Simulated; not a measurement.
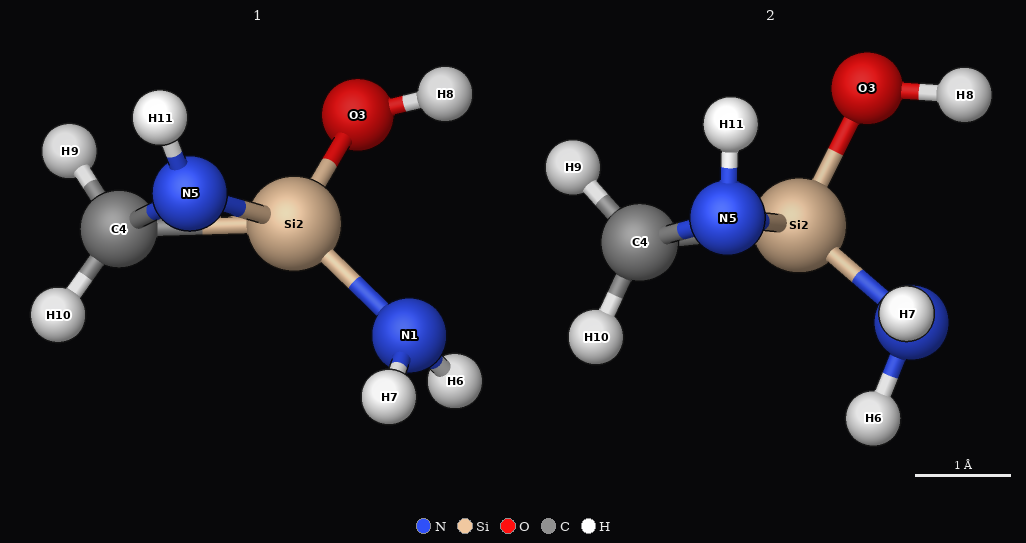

Two geometries of CH₆N₂OSi (coarse preliminary run), drawn at one scale. One is the start of a relaxation, the other its converged end. Style: ball-and-stick. Shown face on.

Method: RKS PBE-D4/def2-SVP. (force threshold 0.03 eV/Å; at most 200 steps)

Which one is relaxed?

Answer. Structure 1 is the relaxed one. The start comes from a force field. The atom that moves furthest after the best rigid fit is H6 (1.14 Å). Largest moves by element: H 1.14 Å, O 0.59 Å, Si 0.50 Å, N 0.43 Å, C 0.18 Å. Near-neighbour distances that change, for instance: C4–N5 1.367 → 1.524 Å, N1–H6 1.095 → 1.023 Å, Si2–C4 1.779 → 1.844 Å, Si2–O3 1.612 → 1.677 Å. Bond angles that change, for instance: Si2–N5–H11 103.3° → 138.5°, O3–Si2–N5 99.0° → 125.7°, N1–Si2–N5 91.0° → 114.8°. Over 13 accepted moves (14 points after the start) the energy falls by 59.3 kcal/mol. Largest force component: 5.7 eV/Å at the start, 0.014 eV/Å at the end. The line search rejected the trial step at point 11 of the run, counted from 0.

The run behind this (11 atoms in its input) took 17 s of wall time on 4 threads of Arm Neoverse V1. The command was `dft run in.yaml --threads 4 --pin off --events-out ev --progress --plain --max-ram 10444MiB`. The host was shared, and the program was a development build.
